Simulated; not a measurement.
# Work function of two layers of Mo₂NO₂ MXene

Two layers of Mo₂NO₂ MXene between vacuum on both sides (PBE-D3(BJ), 24 × 24 k-points in the plane). The curve is the electrostatic potential energy of an electron, averaged over planes parallel to the surface; zero is the Fermi level.

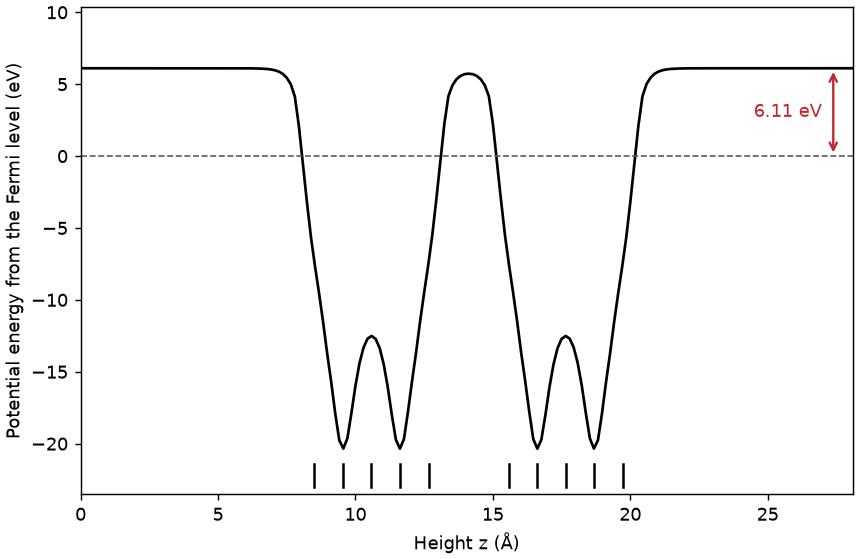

Away from the layers the potential is flat, and its height above the Fermi level is the work function: 6.11 eV on both faces. The ticks at the foot mark the ten atomic layers, 11.2 Å from the first to the last. Near the atoms the curve depends on how their cores are smoothed; only its flat parts count here. The sheet is a model: the run doesn't tell whether it can be made.

Values given without a source come from calculations.

Measured cost: 45 s on 4 threads of Arm Neoverse V1, shared host (SCF and DOS, PBE-D3(BJ), Mo2NO2, 10 atoms, k-mesh 24×24×1, cutoff 420 eV).
